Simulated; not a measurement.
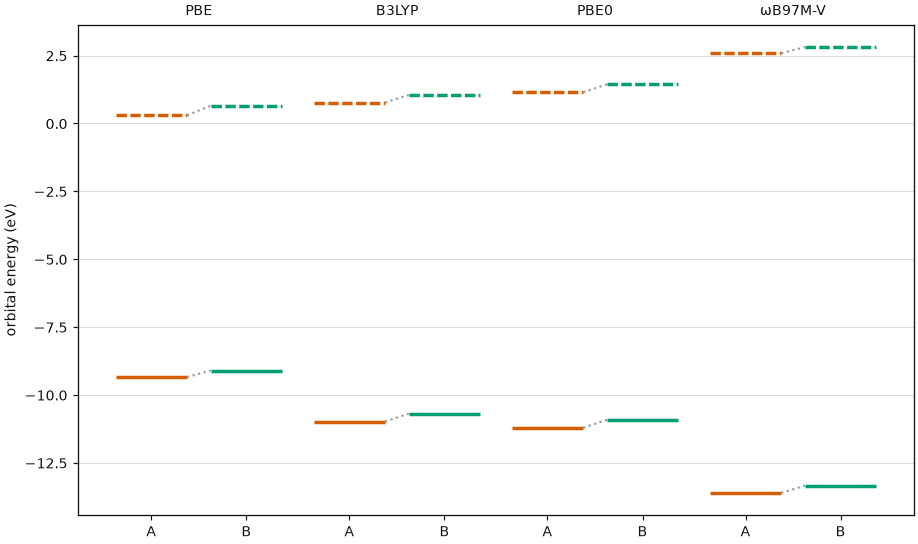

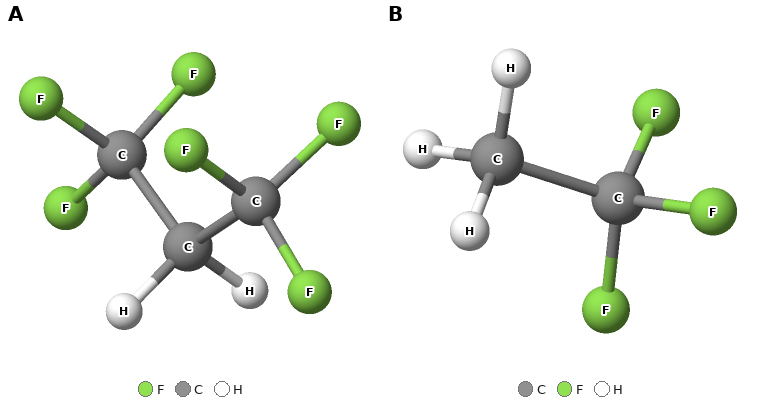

One change: A, C₃H₂F₆ (SMILES FC(F)(F)CC(F)(F)F), becomes B, C₂H₃F₃ (SMILES CC(F)(F)F). CF₃ (bound through C) on C is replaced by H. HOMO (solid) and LUMO (dashed) computed in def2-TZVPP at PBE0-D4/def2-TZVP geometries, both minima by their frequencies, gas phase. Empty levels above zero depend strongly on the basis.

Question: What does the change do to HOMO and LUMO?

Answer: PBE: the HOMO rises by 0.24 eV, the LUMO rises by 0.36 eV, and the separation goes from 9.63 to 9.75 eV. B3LYP: the HOMO rises by 0.29 eV, the LUMO rises by 0.28 eV, and the separation goes from 11.75 to 11.73 eV. PBE0: the HOMO rises by 0.29 eV, the LUMO rises by 0.29 eV, and the separation goes from 12.35 to 12.35 eV. ωB97M-V: the HOMO rises by 0.27 eV, the LUMO rises by 0.22 eV, and the separation goes from 16.19 to 16.15 eV.

Question: Do the functionals agree on the effect?

Answer: They agree on the direction for both levels; the HOMO shift lies between 0.24 and 0.29 eV and the LUMO shift between 0.22 and 0.36 eV, while the separations themselves differ by up to 6.6 eV between functionals.
